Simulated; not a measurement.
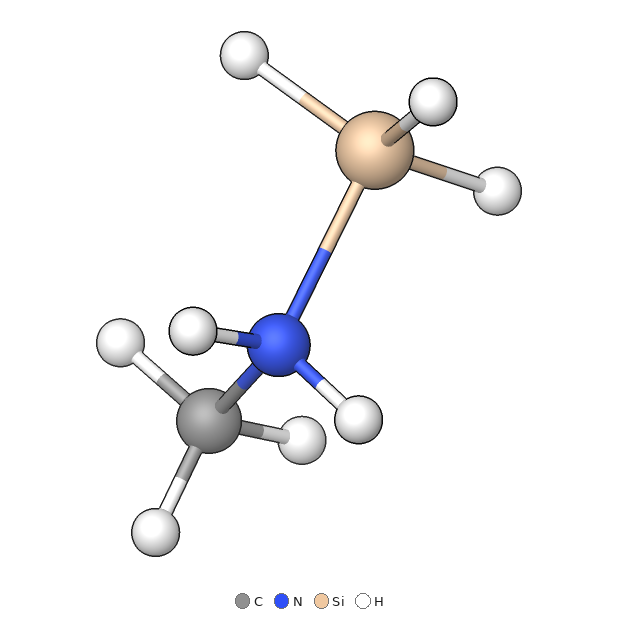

State: charge +1, singlet. The geometry was computed by an optimisation with PBE0-D4/def2-TZVP. No frequency run is at hand to confirm it as a minimum.

**Count the atoms of each element.**

CH₈NSi⁺, 11 atoms: 1 carbon, 8 hydrogen, 1 nitrogen and 1 silicon.

**Give the symmetry (Schoenflies symbol).**

Cs.

Timing: the PBE0-D4/def2-TZVP run behind this (11 atoms in its input) needed 25 s on 2 threads of Intel Xeon. The host was shared, so the time is rough. The program was a development build.
